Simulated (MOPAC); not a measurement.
# MoN2H2Cl2: frequency calculation (part 1 of 2)

System: MoN2H2Cl2, SMILES [NH]=[Mo](=[NH])([Cl])[Cl].
Method: PM6-DH+, closed shell, dispersion DH+ (MOPAC 23.2.5).

The geometry was optimised with PM6-DH+.

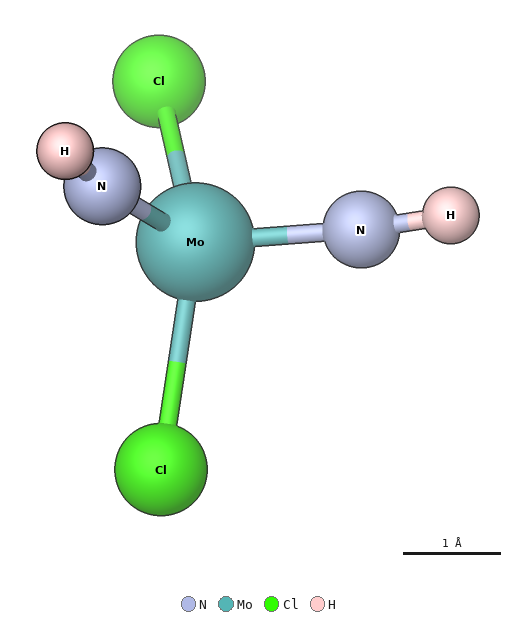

The structure (ball-and-stick view, seen at a tilt). Sticks mark near contacts. Bond lengths as drawn: Cl–Mo 2.38 Å, H–N 0.99 Å and Mo–N 1.74 Å.

## Input file (job.mop)
```
THERMO(200,600,200) FORCE PM6-DH+ AUX(PRECISION=9) THREADS=1
Cl2H2MoN2 frequencies

N -1.131784 1 0.640257 1 0.738756 1
Mo -0.105682 1 0.080151 1 -0.553723 1
N 1.317508 1 -0.756019 1 0.005248 1
Cl -1.393652 1 -1.681930 1 -1.502996 1
Cl 0.795995 1 2.110449 1 -1.408175 1
H -1.587202 1 0.881889 1 1.584880 1
H 2.058875 1 -1.196688 1 0.493023 1
```

Run on 1 thread of Arm Neoverse V2, 24 GiB of memory available, shared host.

Launched with:
```bash
mopac job.mop
```

## The program's output
```
MOPAC v23.2.5
PM6-DH+ CALCULATION RESULTS

 *  PM6-DH+    - CORRECT DISPERSION AND HYDROGEN BOND TERMS USING PM6-DH+
 *  FORCE      - FORCE CALCULATION SPECIFIED
 *  THREADS=1  - MULTI-THREADING NOT USED
 *  AUX        - OUTPUT AUXILIARY INFORMATION
 *  THERMO     - THERMODYNAMIC QUANTITIES TO BE CALCULATED
THERMO(200,600,200) FORCE PM6-DH+ AUX(PRECISION=9) THREADS=1
 Cl2H2MoN2 frequencies

   ATOM   CHEMICAL          X               Y               Z
  NUMBER   SYMBOL      (ANGSTROMS)     (ANGSTROMS)     (ANGSTROMS)

     1       N         -1.13178400  *   0.64025700  *   0.73875600  *
     2      Mo         -0.10568200  *   0.08015100  *  -0.55372300  *
     3       N          1.31750800  *  -0.75601900  *   0.00524800  *
     4      Cl         -1.39365200  *  -1.68193000  *  -1.50299600  *
     5      Cl          0.79599500  *   2.11044900  *  -1.40817500  *
     6       H         -1.58720200  *   0.88188900  *   1.58488000  *
     7       H          2.05887500  *  -1.19668800  *   0.49302300  *

          CARTESIAN COORDINATES

    NO.       ATOM           X           Y           Z

     1         N         -1.1318      0.6403      0.7388
     2        Mo         -0.1057      0.0802     -0.5537
     3         N          1.3175     -0.7560      0.0052
     4        Cl         -1.3937     -1.6819     -1.5030
     5        Cl          0.7960      2.1104     -1.4082
     6         H         -1.5872      0.8819      1.5849
     7         H          2.0589     -1.1967      0.4930

 "Third-Generation Hydrogen-Bonding Corrections for Semiempirical QM Methods and Force Fields"

           Empirical Formula: H2 N2 Mo Cl2  =     7 atoms

      MOLECULAR POINT GROUP   :   C2v

      RHF CALCULATION, NO. OF DOUBLY OCCUPIED LEVELS = 16

          *********************************************
          *                                           *
          *                 WARNING                   *
          *                                           *
          *********************************************

          Dispersion parameters missing for Molybdenum

          *********************************************
          *                                           *
          *              END OF WARNING               *
          *                                           *
          *********************************************

          HEAT OF FORMATION =     -18.828516 KCALS/MOLE

          CARTESIAN COORDINATE DERIVATIVES

   NUMBER  ATOM         X            Y            Z

     1       N      0.012594     0.021379    -0.010035
     2      Mo     -0.011220    -0.031938     0.007092
     3       N     -0.007647    -0.010699     0.006003
     4      Cl      0.005851     0.016109    -0.008149
     5      Cl      0.002906     0.000094    -0.005306
     6       H     -0.002894    -0.003650     0.004894
     7       H      0.000403     0.008699     0.005492

 DIPOLE           X         Y         Z       TOTAL
 POINT-CHG.    -1.845     2.808     0.000     3.360
 HYBRID         0.359    -0.547     0.000     0.654
 SUM           -1.486     2.261     0.000     2.706

          GRADIENT NORM =   0.05167

          MOLECULAR WEIGHT =  196.88

          ROTATIONAL CONSTANTS IN CM(-1)

          A =    0.10872960   B =    0.04121594   C =    0.03955108

           PRINCIPAL MOMENTS OF INERTIA IN UNITS OF 10**(-40)*GRAM-CM**2

          A =      257.4529   B =      679.1730   C =      707.7620

          ORIENTATION OF MOLECULE IN FORCE CALCULATION

    NO.       ATOM         X         Y         Z

     1          N      -1.8431    0.1526   -0.0001
     2         Mo      -0.1004    0.1526   -0.0001
     3          N       0.5917    1.7520   -0.0001
     4         Cl       0.4116   -0.6256    2.1902
     5         Cl       0.4117   -0.6267   -2.1900
     6          H      -2.8165    0.3380    0.0000
     7          H       0.8081    2.7189    0.0001

    FIRST DERIVATIVES WILL BE USED IN THE CALCULATION OF SECOND DERIVATIVES

          ESTIMATED TIME TO COMPLETE CALCULATION =        0.66 SECONDS

    FOR POINT-GROUP C2v  THERE ARE   4 UNIQUE SYMMETRY FUNCTIONS.

 STEP:   1 TIME =     0.01 SECS, INTEGRAL =      0.01 TIME LEFT: 172799.98
 STEP:   2 TIME =     0.01 SECS, INTEGRAL =      0.02 TIME LEFT: 172799.97
 STEP:   3 TIME =     0.02 SECS, INTEGRAL =      0.03 TIME LEFT: 172799.95
 STEP:   4 TIME =     0.01 SECS, INTEGRAL =      0.04 TIME LEFT: 172799.95
 STEP:   5 TIME =     0.01 SECS, INTEGRAL =      0.05 TIME LEFT: 172799.94
 STEP:   6 TIME =     0.01 SECS, INTEGRAL =      0.05 TIME LEFT: 172799.93
 STEP:   7                       INTEGRAL =      0.05 TIME LEFT: 172799.93
 STEP:   8                       INTEGRAL =      0.05 TIME LEFT: 172799.93
 STEP:   9                       INTEGRAL =      0.05 TIME LEFT: 172799.93
 STEP:  10 TIME =     0.01 SECS, INTEGRAL =      0.06 TIME LEFT: 172799.92
 STEP:  11 TIME =     0.01 SECS, INTEGRAL =      0.07 TIME LEFT: 172799.91
 STEP:  12 TIME =     0.02 SECS, INTEGRAL =      0.09 TIME LEFT: 172799.90
 STEP:  13                       INTEGRAL =      0.09 TIME LEFT: 172799.90
 STEP:  14                       INTEGRAL =      0.09 TIME LEFT: 172799.90
 STEP:  15                       INTEGRAL =      0.09 TIME LEFT: 172799.90
 STEP:  16 TIME =     0.01 SECS, INTEGRAL =      0.09 TIME LEFT: 172799.89
 STEP:  17 TIME =     0.01 SECS, INTEGRAL =      0.10 TIME LEFT: 172799.88
 STEP:  18 TIME =     0.01 SECS, INTEGRAL =      0.11 TIME LEFT: 172799.88
 STEP:  19                       INTEGRAL =      0.11 TIME LEFT: 172799.88
 STEP:  20                       INTEGRAL =      0.11 TIME LEFT: 172799.88
 STEP:  21                       INTEGRAL =      0.11 TIME LEFT: 172799.88

(To convert to Hartree/Bohr^2, multiply by (10^(-21) x N x a0^2)/(4.184 x 627.51) =  0.0642)

           FORCE MATRIX IN MILLIDYNES/ANGSTROM

                  N  1      Mo  2       N  3      Cl  4      Cl  5       H  6
 ------------------------------------------------------------------------------
     N    1  11.614860
    Mo    2   7.160726  13.440837
     N    3   0.891166   7.160478  11.614860
    Cl    4   0.235374   1.823183   0.235113   1.902014
    Cl    5   0.235017   1.823324   0.235084   0.164980   1.902014
     H    6   4.360702   0.712961   0.180923   0.019422   0.019453   4.582214
     H    7   0.180807   0.712970   4.360752   0.019571   0.019507   0.053639

                  H  7
 ------------------
     H    7   4.582214

          HEAT OF FORMATION =     -18.828516 KCALS/MOLE

          ZERO POINT ENERGY      18.863 KCAL/MOL

           NORMAL COORDINATE ANALYSIS (Total motion = 1 Angstrom)

   Root No.       1         2         3         4         5         6         7         8

                 1 A1      1 B2      1 B1      1 A2      2 A1      3 A1      2 B1      2 B2

                  88.4     128.9     175.3     194.7     285.1     350.3     373.2     830.4

           1    0.0664    0.0712   -0.0000    0.0000    0.0050   -0.0278   -0.0000   -0.0512
           2   -0.0760   -0.1139    0.0000   -0.0000    0.1419   -0.0933   -0.0000   -0.0489
           3    0.0000    0.0000    0.1413   -0.1684   -0.0000    0.0000   -0.0124    0.0000
           4    0.0616    0.0652    0.0000    0.0000    0.0073   -0.0344   -0.0000    0.0132
           5   -0.0936    0.0429   -0.0000    0.0000   -0.0111    0.0522    0.0000    0.0087
           6    0.0000   -0.0000   -0.0286    0.0000    0.0000   -0.0000    0.1553   -0.0000
           7    0.0432   -0.0766   -0.0000    0.0000   -0.1323    0.0968   -0.0000   -0.0652
           8   -0.0909    0.1104    0.0000    0.0001    0.0514   -0.0113   -0.0000   -0.0278
           9    0.0000   -0.0000    0.1412    0.1685   -0.0000    0.0000   -0.0125    0.0000
          10   -0.1065   -0.0852   -0.0228    0.0436    0.0187    0.0303   -0.0432   -0.0010
          11    0.1618   -0.0562    0.0347    0.0286   -0.0284   -0.0460    0.0657   -0.0007
          12    0.1578    0.0000   -0.0255   -0.0000    0.0579    0.1125   -0.1998    0.0000
          13   -0.1064   -0.0852    0.0228   -0.0436    0.0187    0.0303    0.0432   -0.0010
          14    0.1617   -0.0562   -0.0347   -0.0286   -0.0284   -0.0460   -0.0658   -0.0007
          15   -0.1579    0.0000   -0.0255   -0.0000   -0.0579   -0.1125   -0.1997    0.0000
          16    0.0685    0.0513   -0.0000    0.0000    0.0323   -0.0572    0.0000    0.0327
          17   -0.0638   -0.2186    0.0001   -0.0001    0.2825   -0.2392   -0.0001    0.4188
          18    0.0000    0.0001    0.2958   -0.2794   -0.0001    0.0001   -0.1952   -0.0001
          19    0.0310   -0.1806   -0.0000    0.0000   -0.2722    0.2426   -0.0000    0.3977
          20   -0.0879    0.1334    0.0001    0.0001    0.0818   -0.0419   -0.0001   -0.1352
          21    0.0000   -0.0000    0.2957    0.2795   -0.0000    0.0000   -0.1953    0.0000

   Root No.       9        10        11        12        13        14        15

                 4 A1      2 A2      3 B2      3 B1      5 A1      4 B2      6 A1

                 969.6     990.1    1025.3    1028.7    1038.7    2856.9    2859.2

           1    0.1369    0.0000    0.1471    0.0000   -0.0706   -0.0343   -0.0346
           2    0.0494   -0.0000   -0.0289   -0.0000    0.0522    0.0060    0.0054
           3   -0.0000   -0.0524    0.0000   -0.0594   -0.0000   -0.0000   -0.0000
           4   -0.0092    0.0000   -0.0321   -0.0000    0.0107    0.0003    0.0001
           5    0.0139    0.0000   -0.0212    0.0000   -0.0162    0.0002   -0.0001
           6   -0.0000    0.0000    0.0000    0.0091    0.0000   -0.0000   -0.0000
           7   -0.0997   -0.0000    0.0315    0.0000   -0.0199   -0.0080    0.0087
           8   -0.1062    0.0000    0.1466   -0.0000    0.0854   -0.0339    0.0339
           9    0.0000    0.0524   -0.0000   -0.0594   -0.0000    0.0000   -0.0000
          10    0.0000    0.0010    0.0007    0.0002   -0.0002   -0.0000    0.0000
          11    0.0000    0.0007    0.0005   -0.0004    0.0002   -0.0000   -0.0000
          12   -0.0021   -0.0000   -0.0000   -0.0012    0.0002   -0.0000    0.0001
          13    0.0000   -0.0010    0.0007   -0.0002   -0.0002   -0.0000    0.0000
          14    0.0000   -0.0007    0.0005    0.0004    0.0002   -0.0000   -0.0000
          15    0.0021   -0.0000   -0.0000   -0.0012   -0.0002   -0.0000   -0.0001
          16    0.0753   -0.0000    0.2080   -0.0000   -0.1505    0.4571    0.4574
          17   -0.3358    0.0001    0.2561    0.0001   -0.3729   -0.0850   -0.0827
          18    0.0001    0.4464   -0.0001    0.4348    0.0001    0.0000    0.0000
          19    0.2785    0.0000    0.3174   -0.0000    0.4022    0.1023   -0.1046
          20   -0.2016   -0.0001    0.0900    0.0001   -0.0089    0.4535   -0.4529
          21    0.0001   -0.4464   -0.0000    0.4348    0.0000   -0.0001    0.0001

           MASS-WEIGHTED COORDINATE ANALYSIS (NORMAL COORDINATES)

   Root No.       1         2         3         4         5         6         7         8

                 1 A1      1 B2      1 B1      1 A2      2 A1      3 A1      2 B1      2 B2

                  88.4     128.9     175.3     194.7     285.1     350.3     373.2     830.4

           1    0.1021    0.1917   -0.0000    0.0000    0.0181   -0.0759   -0.0000   -0.2657
           2   -0.1167   -0.3070    0.0002   -0.0002    0.5150   -0.2548   -0.0000   -0.2538
           3    0.0000    0.0001    0.5335   -0.5891   -0.0001    0.0001   -0.0195    0.0001
           4    0.2479    0.4593    0.0000    0.0000    0.0693   -0.2460   -0.0000    0.1794
           5   -0.3763    0.3026   -0.0001    0.0000   -0.1051    0.3735    0.0002    0.1182
           6    0.0001   -0.0001   -0.2830    0.0000    0.0000   -0.0001    0.6393   -0.0000
           7    0.0664   -0.2064   -0.0000    0.0000   -0.4802    0.2645   -0.0000   -0.3381
           8   -0.1397    0.2973    0.0002    0.0002    0.1865   -0.0309   -0.0000   -0.1440
           9    0.0000   -0.0001    0.5333    0.5893   -0.0001    0.0000   -0.0196    0.0000
          10   -0.2603   -0.3653   -0.1371    0.2424    0.1079    0.1316   -0.1082   -0.0083
          11    0.3955   -0.2407    0.2085    0.1593   -0.1638   -0.1999    0.1643   -0.0055
          12    0.3858    0.0001   -0.1530   -0.0002    0.3341    0.4892   -0.4998    0.0000
          13   -0.2602   -0.3653    0.1371   -0.2424    0.1079    0.1317    0.1082   -0.0083
          14    0.3953   -0.2407   -0.2086   -0.1593   -0.1639   -0.2002   -0.1646   -0.0055
          15   -0.3860    0.0001   -0.1529   -0.0001   -0.3340   -0.4891   -0.4997    0.0000
          16    0.0282    0.0371   -0.0000    0.0000    0.0314   -0.0419    0.0000    0.0455
          17   -0.0263   -0.1580    0.0001   -0.0001    0.2749   -0.1753   -0.0000    0.5829
          18    0.0000    0.0001    0.2996   -0.2622   -0.0001    0.0001   -0.0823   -0.0002
          19    0.0128   -0.1305   -0.0000    0.0000   -0.2649    0.1778   -0.0000    0.5535
          20   -0.0362    0.0964    0.0001    0.0001    0.0796   -0.0307   -0.0000   -0.1882
          21    0.0000   -0.0000    0.2995    0.2622   -0.0000    0.0000   -0.0824    0.0001

   Root No.       9        10        11        12        13        14        15

                 4 A1      2 A2      3 B2      3 B1      5 A1      4 B2      6 A1

                 969.6     990.1    1025.3    1028.7    1038.7    2856.9    2859.2
```

Timing: the MOPAC run behind this (7 atoms in its input) needed 0.18 s of wall time on one thread of Arm Neoverse V2. The machine was shared with other jobs, which can slow a run.
